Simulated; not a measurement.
Geometry relaxation, with input and output: Rb3Ni (part 1 of 2)

Rb3Ni (Pm-3m, 4 atoms in the cell), computed with DFT PBE, scalar-relativistic, plane waves, PAW, spin-polarised.

The structure was made by swapping elements on the sites of another compound; it need not be a known phase. It belongs to a series of runs on one base structure; here: Cu3Au (L1_2) type (Pm-3m, No. 221).

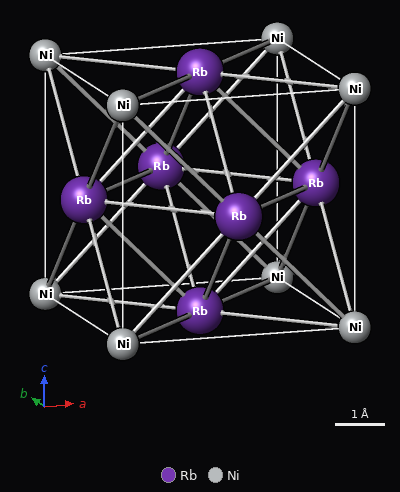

Fig. 1: The starting structure (ball-and-stick view of the cell of the calculation, seen slightly off an axis).

Summary:

```csv
quantity,value
outcome,converged
space group (tolerance 0.01 Å),Pm-3m (221)
electrons treated,45
free energy,−15639.1189 eV
Fermi energy,4.096 eV
gap on the k-point mesh,none (metallic)
net moment of the cell,−0.27 μB
integrated absolute moment,0.43 μB
pressure,0.01 GPa
final volume,200.31 Å³
largest force (length of the vector) at the end,under 0.001 eV/Å
final cell,"a = 5.851 Å, b = 5.851 Å, c = 5.851 Å, α = 90.00°, β = 90.00°, γ = 90.00°"
hardware,"1 thread of Arm Neoverse V1, 24 GiB of memory available, shared host"
wall time,99 s
peak memory,0.47 GiB
```

Notes:

The electronic state found may not be the lowest one. Notes on the run: a screening estimate came out negative during mixing; some starting moments were not kept.

Input:
```yaml
crystal:
  lattice:
    - [5.0637306492, 0.0, 0.0]
    - [0.0, 5.0637306492, 0.0]
    - [0.0, 0.0, 5.0637306492]
  atoms:
    - { symbol: Rb, position: [0.0, 0.5, 0.5], spin: -0.09 }
    - { symbol: Rb, position: [0.5, 0.0, 0.5], spin: -0.09 }
    - { symbol: Rb, position: [0.5, 0.5, 0.0], spin: -0.09 }
    - { symbol: Ni, position: [0.0, 0.0, 0.0], spin: 0.02 }
basis:
  ecutwfc: 420
kpoints:
  mp_grid: { grid: [4, 4, 4] }
hamiltonian:
  xc: pbe
scf:
  occupations: { method: gaussian, width: 0.1 }
  lower_state_search: "off"
output:
  forces: true
  stress: true
  eigenvalues: true
  populations: true
magnetization:
  spin_polarized: true
relax:
  adjacent_minimum: "off"
  f_tol: 0.04
  max_steps: 70
  cell: { stress_tol: 0.4 }
```

Run as:
```bash
dft run input.yaml --threads 1 --pin off --max-ram 2560MiB --backend cpu --events-out ev --progress --plain --runs-dir out
```

Log:
```
Engine: dft, aarch64-unknown-linux-gnu
Pseudopotentials: kind: paw
Pseudopotential: Rb, paw, valence charge 9, recommended cutoff 420 eV (normal), Rb.paw
Pseudopotential: Ni, paw, valence charge 18, recommended cutoff 420 eV (normal), Ni.paw
Functional definition: PBE
  parameter kappa = 0.804
  parameter beta = 0.06672455060314922
  exchange = pbe_x(kappa = kappa, mu = beta*pi^2/3)
  correlation = pbe_c(beta = beta)
Crystal: 4 atoms, lattice volume = 129.841 Å³
Basis set: ecut = 420 eV, 2517 PW (Γ), exchange–correlation on 72×72×72 points (8 copies of the dense FFT grid, shifted against one another)
Bands: 28, of which v1, the nominal top of the filled ones, is band 23 counted from 1 (22 counted from 0)
Symmetry: 48 space group operations
Space group: Pm-3m (ITA 221), of the structure as read, at distance tolerance 5.1e-5 Å
Magnetic group: BNS 221.92 (UNI 1594), of the structure as read, at distance tolerance 5.1e-5 Å
k-points: 10 of 64
Non-local potential: Rb, projectors of the file, l = 0: 3, l = 1: 2, l = 2: 2
Non-local potential: Ni, projectors of the file, l = 0: 3, l = 1: 2, l = 2: 3, l = 3: 1
PAW form: soft (Blöchl's): semilocal exchange-correlation on the pseudo side does not see the compensation charge
PAW one-centre angular grid: Rb, 110 points (default); XC on 64 Gauss nodes
PAW one-centre angular grid: Ni, 590 points (default); XC on 64 Gauss nodes
Initial density: superposition of atomic densities (chi_scale 0.1, normalization cell, long waves kept (reshape's long-wave potential 0.00 eV rms))
Starting moments: Σ|m| = 0.29 μB on 4 of 4 sites
Initial wavefunctions: pseudopotential atomic-orbital guess
Functional: x = pbe(κ = 0.804, μ = 0.2195149727645171), c = pbe(β = 0.06672455060314922)
SCF iter   1: F=—  HF=-15638.380927 eV  |F-HF|=—  |Δ(HF+E_count)|=         —  Δρ=1.92e-2 (↑1.86e-2 ↓1.92e-2)  dr2=1.76e0  dr2_m=5.71e-3  M=-0.049 μB ∫|m|=0.067 μB  β_m=0.30  ethr=3.10e-3  ⟨swp⟩=6.8  Hψ=2539  notcnv=0
preconditioner: auto → Kerker (q_TF=auto, 2.287 Å⁻¹)  [metal: Δε(μ)=0.007 eV  Ē_g=9.617 eV  σ=0.100 eV  W_gap=0.04  n_scr=26 (ndim 8)  ℏωp=18.1 eV  f_vac=0.000  D(μ)=3.46/eV (n_scr^D=26)]
spin=Collinear: Kerker preconditioning applied to the charge; magnetization (m = ρ↑ − ρ↓) channel mixes plain (no charge-response kernel on spin).
SCF iter   2: F=—  HF=-15638.504756 eV  |F-HF|=—  |Δ(HF+E_count)|=   1.24e-1  Δρ=2.85e-2 (↑2.59e-2 ↓2.85e-2)  dr2=3.15e0  dr2_m=5.43e-3  M=0.026 μB ∫|m|=0.077 μB  β_m=0.30  ethr=3.10e-3  ⟨swp⟩=2.1  Hψ=908  notcnv=0  defer=18
preconditioner: auto → Resta (q_TF=auto, 2.287 Å⁻¹)  ε∞=4.7  [insulator: Δε(μ)=0.287 eV  Ē_g=9.442 eV  σ=0.100 eV  W_gap=0.63  n_scr=26 (ndim 8)  ℏωp=18.1 eV  f_vac=0.000  D(μ)=7.63/eV (n_scr^D=80)  ε∞_Penn≈4.7]
spin=Collinear: Resta preconditioning applied to the charge; magnetization (m = ρ↑ − ρ↓) channel mixes plain (no charge-response kernel on spin).
SCF iter   3: F=—  HF=-15638.429190 eV  |F-HF|=—  |Δ(HF+E_count)|=   7.56e-2  Δρ=1.56e-2 (↑1.44e-2 ↓1.56e-2)  dr2=1.16e0  dr2_m=1.82e-3  M=-0.050 μB ∫|m|=0.070 μB  β_m=0.30  ethr=3.10e-3  ⟨swp⟩=2.0  Hψ=743  notcnv=0  defer=18
SCF iter   4: F=—  HF=-15638.380458 eV  |F-HF|=—  |Δ(HF+E_count)|=   4.87e-2  Δρ=2.63e-3 (↑1.90e-3 ↓2.63e-3)  dr2=3.31e-2  dr2_m=8.39e-4  M=-0.059 μB ∫|m|=0.082 μB  β_m=0.30  ethr=2.58e-3  ⟨swp⟩=2.6  Hψ=837  notcnv=0  defer=20
SCF iter   5: F=—  HF=-15638.383348 eV  |F-HF|=—  |Δ(HF+E_count)|=   2.89e-3  Δρ=2.94e-3 (↑2.94e-3 ↓2.81e-3)  dr2=2.19e-2  dr2_m=3.94e-4  M=-0.069 μB ∫|m|=0.097 μB  β_m=0.30  ethr=7.35e-5  ⟨swp⟩=1.9  Hψ=631  notcnv=0  defer=20
SCF iter   6: F=—  HF=-15638.394692 eV  |F-HF|=—  |Δ(HF+E_count)|=   1.13e-2  Δρ=2.80e-3 (↑2.80e-3 ↓2.80e-3)  dr2=4.07e-2  dr2_m=2.31e-4  M=-0.083 μB ∫|m|=0.113 μB  β_m=0.30  ethr=4.88e-5  ⟨swp⟩=2.0  Hψ=706  notcnv=0  defer=20
SCF iter   7: F=—  HF=-15638.394031 eV  |F-HF|=—  |Δ(HF+E_count)|=   6.60e-4  Δρ=1.82e-3 (↑1.82e-3 ↓1.64e-3)  dr2=1.39e-2  dr2_m=2.17e-4  M=-0.107 μB ∫|m|=0.133 μB  β_m=0.30  ethr=4.88e-5  ⟨swp⟩=1.0  Hψ=540  notcnv=0  defer=20
SCF iter   8: F=—  HF=-15638.394592 eV  |F-HF|=—  |Δ(HF+E_count)|=   5.60e-4  Δρ=5.24e-4 (↑4.90e-4 ↓5.24e-4)  dr2=1.15e-4  dr2_m=2.85e-4  M=-0.137 μB ∫|m|=0.158 μB  β_m=0.30  ethr=3.08e-5  ⟨swp⟩=1.1  Hψ=543  notcnv=0  defer=20
SCF iter   9: F=—  HF=-15638.395607 eV  |F-HF|=—  |Δ(HF+E_count)|=   1.02e-3  Δρ=6.85e-4 (↑5.90e-4 ↓6.85e-4)  dr2=5.73e-4  dr2_m=3.50e-4  M=-0.167 μB ∫|m|=0.187 μB  β_m=0.30  ethr=2.56e-7  ⟨swp⟩=2.2  Hψ=848  notcnv=0  defer=20
SCF iter  10: F=—  HF=-15638.396996 eV  |F-HF|=—  |Δ(HF+E_count)|=   1.39e-3  Δρ=6.69e-4 (↑6.69e-4 ↓6.19e-4)  dr2=3.84e-4  dr2_m=4.02e-4  M=-0.196 μB ∫|m|=0.216 μB  β_m=0.30  ethr=2.56e-7  ⟨swp⟩=2.1  Hψ=995  notcnv=0  defer=20
SCF iter  11: F=—  HF=-15638.398660 eV  |F-HF|=—  |Δ(HF+E_count)|=   1.66e-3  Δρ=6.40e-4 (↑6.40e-4 ↓6.22e-4)  dr2=9.14e-5  dr2_m=4.58e-4  M=-0.226 μB ∫|m|=0.245 μB  β_m=0.30  ethr=2.56e-7  ⟨swp⟩=2.2  Hψ=870  notcnv=0  defer=19
SCF iter  12: F=—  HF=-15638.400518 eV  |F-HF|=—  |Δ(HF+E_count)|=   1.86e-3  Δρ=6.49e-4 (↑6.49e-4 ↓6.08e-4)  dr2=4.81e-5  dr2_m=4.64e-4  M=-0.250 μB ∫|m|=0.272 μB  β_m=1.00  ethr=2.03e-7  ⟨swp⟩=2.3  Hψ=858  notcnv=0  defer=19
SCF iter  13: F=—  HF=-15638.406376 eV  |F-HF|=—  |Δ(HF+E_count)|=   5.86e-3  Δρ=8.14e-4 (↑8.14e-4 ↓4.41e-4)  dr2=1.08e-3  dr2_m=2.99e-4  M=-0.298 μB ∫|m|=0.331 μB  β_m=0.30  ethr=1.07e-7  ⟨swp⟩=3.2  Hψ=1060  notcnv=0  defer=19
SCF iter  14: F=—  HF=-15638.407416 eV  |F-HF|=—  |Δ(HF+E_count)|=   1.04e-3  Δρ=8.35e-4 (↑8.35e-4 ↓4.27e-4)  dr2=1.37e-3  dr2_m=2.37e-4  M=-0.302 μB ∫|m|=0.340 μB  β_m=0.30  ethr=1.07e-7  ⟨swp⟩=2.2  Hψ=856  notcnv=0  defer=19
SCF iter  15: F=—  HF=-15638.408156 eV  |F-HF|=—  |Δ(HF+E_count)|=   7.40e-4  Δρ=6.86e-4 (↑6.86e-4 ↓3.19e-4)  dr2=7.75e-4  dr2_m=1.86e-4  M=-0.305 μB ∫|m|=0.347 μB  β_m=0.30  ethr=1.07e-7  ⟨swp⟩=2.2  Hψ=841  notcnv=0  defer=19
Mixer restart at iter 15: flushing history
spin-set hold released at iteration 15 (site moments' squared step at or under half its running peak, from the soft ceiling on): the magnetisation degrees of freedom join the quasi-Newton model from the next iteration; the mixer history was flushed
SCF iter  16: F=—  HF=-15638.408856 eV  |F-HF|=—  |Δ(HF+E_count)|=   7.00e-4  Δρ=1.11e-3 (↑7.25e-4 ↓1.11e-3)  dr2=3.24e-3  dr2_m=1.46e-4  M=-0.306 μB ∫|m|=0.352 μB  β_m=0.14  ethr=1.07e-7  ⟨swp⟩=2.9  Hψ=1051  notcnv=0  defer=19  recentre
SCF iter  17: F=—  HF=-15638.408523 eV  |F-HF|=—  |Δ(HF+E_count)|=   3.33e-4  Δρ=5.44e-4 (↑5.44e-4 ↓2.62e-4)  dr2=3.26e-4  dr2_m=1.56e-4  M=-0.306 μB ∫|m|=0.351 μB  β_m=0.02  ethr=1.07e-7  ⟨swp⟩=2.6  Hψ=1013  notcnv=0  defer=19
SCF iter  18: F=—  HF=-15638.408753 eV  |F-HF|=—  |Δ(HF+E_count)|=   2.29e-4  Δρ=3.54e-4 (↑3.54e-4 ↓3.32e-4)  dr2=3.49e-5  dr2_m=1.37e-4  M=-0.307 μB ∫|m|=0.353 μB  β_m=0.05  ethr=1.07e-7  ⟨swp⟩=2.0  Hψ=767  notcnv=0  defer=19
SCF iter  19: F=—  HF=-15638.409438 eV  |F-HF|=—  |Δ(HF+E_count)|=   6.86e-4  Δρ=2.94e-4 (↑2.94e-4 ↓2.54e-4)  dr2=5.32e-6  dr2_m=8.85e-5  M=-0.309 μB ∫|m|=0.362 μB  β_m=0.49  ethr=7.77e-8  ⟨swp⟩=2.5  Hψ=887  notcnv=0  defer=19
SCF iter  20: F=—  HF=-15638.410063 eV  |F-HF|=—  |Δ(HF+E_count)|=   6.25e-4  Δρ=5.61e-5 (↑5.61e-5 ↓4.32e-5)  dr2=7.77e-7  dr2_m=2.80e-6  M=-0.313 μB ∫|m|=0.380 μB  β_m=0.69  ethr=1.18e-8  ⟨swp⟩=3.6  Hψ=1262  notcnv=0  defer=19
SCF iter  21: F=—  HF=-15638.410072 eV  |F-HF|=—  |Δ(HF+E_count)|=   8.46e-6  Δρ=5.19e-5 (↑1.91e-5 ↓5.19e-5)  dr2=5.13e-6  dr2_m=4.40e-7  M=-0.313 μB ∫|m|=0.382 μB  β_m=0.69  ethr=1.73e-9  ⟨swp⟩=2.7  Hψ=953  notcnv=0  defer=18
SCF iter  22: F=—  HF=-15638.410072 eV  |F-HF|=—  |Δ(HF+E_count)|=   1.17e-7  Δρ=1.48e-5 (↑1.48e-5 ↓1.13e-5)  dr2=5.56e-8  dr2_m=1.96e-7  M=-0.313 μB ∫|m|=0.381 μB  β_m=0.84  ethr=2.22e-10  ⟨swp⟩=7.8  Hψ=2765  notcnv=0
SCF iter  23: F=—  HF=-15638.410073 eV  |F-HF|=—  |Δ(HF+E_count)|=   7.94e-7  Δρ=1.13e-5 (↑3.72e-6 ↓1.13e-5)  dr2=2.22e-7  dr2_m=2.12e-8  M=-0.313 μB ∫|m|=0.380 μB  β_m=0.92  ethr=1.24e-10  ⟨swp⟩=6.5  Hψ=2320  notcnv=0
SCF iter  24: F=—  HF=-15638.410073 eV  |F-HF|=—  |Δ(HF+E_count)|=   3.96e-8  Δρ=5.26e-6 (↑4.37e-6 ↓5.26e-6)  dr2=1.04e-7  dr2_m=5.77e-10  M=-0.313 μB ∫|m|=0.380 μB  β_m=0.96  ethr=1.24e-10  ⟨swp⟩=2.0  Hψ=798  notcnv=0
SCF iter  25: F=-15638.410073 eV  HF=-15638.410073 eV  |F-HF|=2.00e-11  |Δ(HF+E_count)|=  7.26e-10  Δρ=1.59e-7 (↑1.59e-7 ↓4.98e-8)  dr2=4.40e-11  dr2_m=8.31e-12  M=-0.313 μB ∫|m|=0.380 μB  ethr=1.24e-10  ⟨swp⟩=3.4  Hψ=1382  notcnv=0
SCF 1 converged in 25 iterations: F = -15638.410073 eV  dr2 = 4.40e-11
  greatest PAW one-centre occupation: 1.001 electrons in one spin orbital (limit 2), on the Ni atom at site 3 (counted from 0), in its partial waves of l = 1
relax step   1: F+E_penalty+E_count = -15638.41007255 eV  Δ(F+E_penalty+E_count) = +0.000e0 eV  max|allowed force component| = 1.132e-29 eV/Å  Δτ_max = 0.0000 Å  P = +4.630 GPa  Ω = 129.841 Å³  (25 SCF iters, dr2 threshold 1.00e-7 eV, accepted)
Crystal: 4 atoms, lattice volume = 146.917 Å³
Basis set: ecut = 420 eV, 2897 PW (Γ), exchange–correlation on 72×72×72 points (8 copies of the dense FFT grid, shifted against one another)
Initial density: handed on by an earlier stage of this run
Starting moments: Σ|m| = 0.29 μB on 4 of 4 sites; this step starts from the density that it was given
Initial wavefunctions: those handed on with the density
iter 1 solved again at ethr=3.09e-3 eV; its pass at ethr=3.10e-3 eV (dr2=1.39e0 eV) is discarded
SCF iter   1: F=—  HF=-15638.827905 eV  |F-HF|=—  |Δ(HF+E_count)|=         —  Δρ=1.49e-2 (↑1.36e-2 ↓1.49e-2)  dr2=1.37e0  dr2_m=1.16e-3  M=-0.193 μB ∫|m|=0.338 μB  β_m=0.30  ethr=3.09e-3  ⟨swp⟩=1.0  Hψ=3117  notcnv=0
preconditioner: auto → Kerker (q_TF=auto, 2.240 Å⁻¹)  [metal: Δε(μ)=0.062 eV  Ē_g=9.420 eV  σ=0.100 eV  W_gap=0.32  n_scr=26 (ndim 8)  ℏωp=17.1 eV  f_vac=0.000  D(μ)=7.37/eV (n_scr^D=80)]
spin=Collinear: Kerker preconditioning applied to the charge; magnetization (m = ρ↑ − ρ↓) channel mixes plain (no charge-response kernel on spin).
SCF iter   2: F=—  HF=-15639.054675 eV  |F-HF|=—  |Δ(HF+E_count)|=   2.27e-1  Δρ=2.89e-2 (↑2.68e-2 ↓2.89e-2)  dr2=3.50e0  dr2_m=2.10e-3  M=-0.438 μB ∫|m|=0.455 μB  β_m=0.20  ethr=3.05e-3  ⟨swp⟩=2.4  Hψ=790  notcnv=0  recentre
preconditioner: auto → Resta (q_TF=auto, 2.240 Å⁻¹)  ε∞=4.1  [insulator: Δε(μ)=0.150 eV  Ē_g=9.613 eV  σ=0.100 eV  W_gap=0.60  n_scr=26 (ndim 8)  ℏωp=17.1 eV  f_vac=0.000  D(μ)=1.67/eV (n_scr^D=6)  ε∞_Penn≈4.1]
spin=Collinear: Resta preconditioning applied to the charge; magnetization (m = ρ↑ − ρ↓) channel mixes plain (no charge-response kernel on spin).
SCF iter   3: F=—  HF=-15638.796786 eV  |F-HF|=—  |Δ(HF+E_count)|=   2.58e-1  Δρ=6.71e-3 (↑5.96e-3 ↓6.71e-3)  dr2=1.71e-1  dr2_m=3.07e-4  M=-0.376 μB ∫|m|=0.428 μB  β_m=0.44  ethr=3.05e-3  ⟨swp⟩=2.1  Hψ=882  notcnv=0  defer=16
SCF iter   4: F=—  HF=-15638.786692 eV  |F-HF|=—  |Δ(HF+E_count)|=   1.01e-2  Δρ=1.04e-3 (↑1.04e-3 ↓9.36e-4)  dr2=1.57e-2  dr2_m=1.51e-5  M=-0.350 μB ∫|m|=0.415 μB  β_m=0.52  ethr=3.79e-4  ⟨swp⟩=2.0  Hψ=666  notcnv=0  defer=22
SCF iter   5: F=—  HF=-15638.785785 eV  |F-HF|=—  |Δ(HF+E_count)|=   9.07e-4  Δρ=1.53e-3 (↑1.53e-3 ↓1.39e-3)  dr2=1.56e-2  dr2_m=9.86e-6  M=-0.364 μB ∫|m|=0.422 μB  β_m=0.52  ethr=3.48e-5  ⟨swp⟩=1.2  Hψ=556  notcnv=0  defer=22
SCF iter   6: F=—  HF=-15638.785078 eV  |F-HF|=—  |Δ(HF+E_count)|=   7.07e-4  Δρ=1.19e-4 (↑1.03e-4 ↓1.19e-4)  dr2=1.06e-4  dr2_m=7.51e-6  M=-0.380 μB ∫|m|=0.430 μB  β_m=0.59  ethr=3.47e-5  ⟨swp⟩=1.0  Hψ=538  notcnv=0  defer=22
SCF iter   7: F=—  HF=-15638.785102 eV  |F-HF|=—  |Δ(HF+E_count)|=   2.45e-5  Δρ=3.88e-4 (↑3.88e-4 ↓2.36e-4)  dr2=6.34e-4  dr2_m=7.93e-6  M=-0.381 μB ∫|m|=0.430 μB  β_m=0.59  ethr=2.36e-7  ⟨swp⟩=2.0  Hψ=995  notcnv=0  defer=22
SCF iter   8: F=—  HF=-15638.785121 eV  |F-HF|=—  |Δ(HF+E_count)|=   1.88e-5  Δρ=4.13e-4 (↑2.85e-4 ↓4.13e-4)  dr2=7.32e-4  dr2_m=6.33e-6  M=-0.390 μB ∫|m|=0.433 μB  β_m=0.77  ethr=2.36e-7  ⟨swp⟩=2.0  Hψ=708  notcnv=0  defer=22
SCF iter   9: F=—  HF=-15638.785098 eV  |F-HF|=—  |Δ(HF+E_count)|=   2.26e-5  Δρ=2.02e-4 (↑8.54e-5 ↓2.02e-4)  dr2=1.31e-4  dr2_m=5.02e-6  M=-0.390 μB ∫|m|=0.432 μB  β_m=0.75  ethr=2.36e-7  ⟨swp⟩=1.8  Hψ=593  notcnv=0  defer=22
SCF iter  10: F=—  HF=-15638.785102 eV  |F-HF|=—  |Δ(HF+E_count)|=   3.06e-6  Δρ=1.32e-4 (↑6.07e-5 ↓1.32e-4)  dr2=6.41e-5  dr2_m=1.95e-6  M=-0.394 μB ∫|m|=0.433 μB  β_m=0.88  ethr=2.36e-7  ⟨swp⟩=1.7  Hψ=602  notcnv=0  defer=22
SCF iter  11: F=—  HF=-15638.785100 eV  |F-HF|=—  |Δ(HF+E_count)|=   1.25e-6  Δρ=7.13e-6 (↑4.76e-6 ↓7.13e-6)  dr2=1.64e-7  dr2_m=1.91e-8  M=-0.397 μB ∫|m|=0.434 μB  β_m=0.94  ethr=1.42e-7  ⟨swp⟩=1.8  Hψ=622  notcnv=0  defer=22
iter 12 did not close the SCF: its close was put off for a magnetic moment that had not settled (scf_convergence_deferred on its scf_iter line)
SCF iter  12: F=-15638.785100 eV  HF=-15638.785100 eV  |F-HF|=6.63e-8  |Δ(HF+E_count)|=   1.46e-7  Δρ=4.51e-6 (↑3.89e-6 ↓4.51e-6)  dr2=8.58e-8  dr2_m=2.15e-9  M=-0.397 μB ∫|m|=0.433 μB  β_m=0.97  ethr=3.65e-10  ⟨swp⟩=7.5  Hψ=2678  notcnv=0
iter 13 did not close the SCF: its close was put off for a magnetic moment that had not settled (scf_convergence_deferred on its scf_iter line)
SCF iter  13: F=-15638.785100 eV  HF=-15638.785100 eV  |F-HF|=5.70e-9  |Δ(HF+E_count)|=   2.36e-8  Δρ=1.53e-6 (↑1.53e-6 ↓1.07e-6)  dr2=8.65e-9  dr2_m=3.04e-10  M=-0.397 μB ∫|m|=0.433 μB  β_m=0.98  ethr=1.91e-10  ⟨swp⟩=2.1  Hψ=1662  notcnv=0
SCF iter  14: F=-15638.785100 eV  HF=-15638.785100 eV  |F-HF|=4.96e-9  |Δ(HF+E_count)|=   2.77e-9  Δρ=1.13e-6 (↑1.06e-6 ↓1.13e-6)  dr2=6.49e-9  dr2_m=1.14e-10  M=-0.397 μB ∫|m|=0.433 μB  ethr=1.92e-11  ⟨swp⟩=1.4  Hψ=1278  notcnv=0
SCF 2 converged in 14 iterations: F = -15638.785100 eV  dr2 = 6.49e-9
relax step   2: F+E_penalty+E_count = -15638.78510046 eV  Δ(F+E_penalty+E_count) = -3.750e-1 eV  max|allowed force component| = 1.519e-29 eV/Å  Δτ_max = 0.0000 Å  P = +2.597 GPa  Ω = 146.917 Å³  energy of the carried Pulay correction = -6.037e-4 eV  (14 SCF iters, dr2 threshold 4.00e-7 eV, accepted)
[... from here on the SCF iterations and repeated set-up lines of each step are left out, up to the last step ...]
SCF 3 converged in 26 iterations: F = -15639.012383 eV  dr2 = 7.24e-10
relax step   3: F+E_penalty+E_count = -15639.01238300 eV  Δ(F+E_penalty+E_count) = -2.273e-1 eV  max|allowed force component| = 4.446e-30 eV/Å  Δτ_max = 0.0000 Å  P = +0.980 GPa  Ω = 168.127 Å³  energy of the carried Pulay correction = -1.258e-3 eV  (26 SCF iters, dr2 threshold 4.00e-7 eV, accepted)
SCF 4 converged in 45 iterations: F = -15639.058717 eV  dr2 = 3.15e-13
relax step   4: F+E_penalty+E_count = -15639.05871651 eV  Δ(F+E_penalty+E_count) = -4.633e-2 eV  max|allowed force component| = 3.632e-30 eV/Å  Δτ_max = 0.0000 Å  P = -0.020 GPa  Ω = 184.207 Å³  energy of the carried Pulay correction = -1.696e-3 eV  (45 SCF iters, accepted)
SCF 5 converged in 18 iterations: F = -15639.097549 eV  dr2 = 5.79e-11
relax step   5: F+E_penalty+E_count = -15639.09754855 eV  Δ(F+E_penalty+E_count) = -3.883e-2 eV  max|allowed force component| = 2.827e-30 eV/Å  Δτ_max = 0.0000 Å  P = +0.440 GPa  Ω = 184.207 Å³  stress off target by 4.40e-1 GPa  SCF on the basis re-selected at this cell (its energy is not comparable with the rows above)  (18 SCF iters)
SCF 6 converged in 20 iterations: F = -15639.113191 eV  dr2 = 4.58e-12
```
